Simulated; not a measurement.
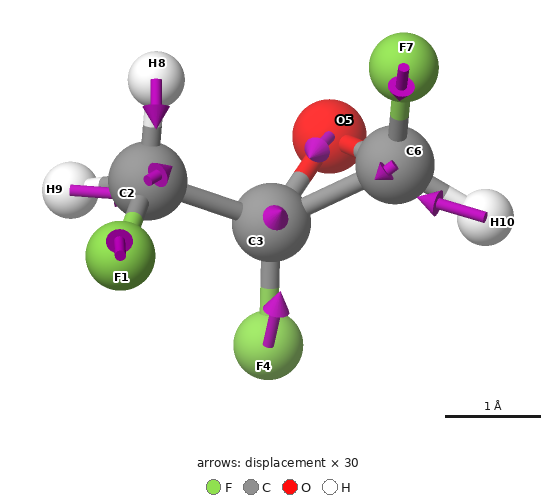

A relaxation of C3H3F3O. The starting structure is drawn; purple arrows show the displacements, magnified 30 times. The two geometries are superimposed by the best rigid fit.

The picture is a ball-and-stick view, seen at a tilt.

The start comes from PBE-D4/def2-SVP.

Computed with an electronic-structure code, RKS PBE0-D4/def2-TZVP. Settings: force threshold 0.005 eV/Å; at most 150 steps.

Describe the change and its energy.

The atom that moves furthest after the best rigid fit is H10 (0.026 Å). By element the largest moves are H 0.026 Å, F 0.022 Å, O 0.021 Å, C 0.013 Å. Some distances before and after: C2–H8 1.110 → 1.091 Å, O5–C6 1.414 → 1.397 Å, C3–C6 1.467 → 1.450 Å, C3–O5 1.416 → 1.400 Å. Over 4 geometry steps the energy falls by 0.050 eV. Largest force component: 0.78 eV/Å at the start, 0.0032 eV/Å at the end.

Timing: the PBE0-D4/def2-TZVP relaxation behind this (10 atoms in its input) took 58 s of wall time on 4 threads of Intel Xeon at 2.5 GHz. The host was shared, so the time is rough. The program was a development build.
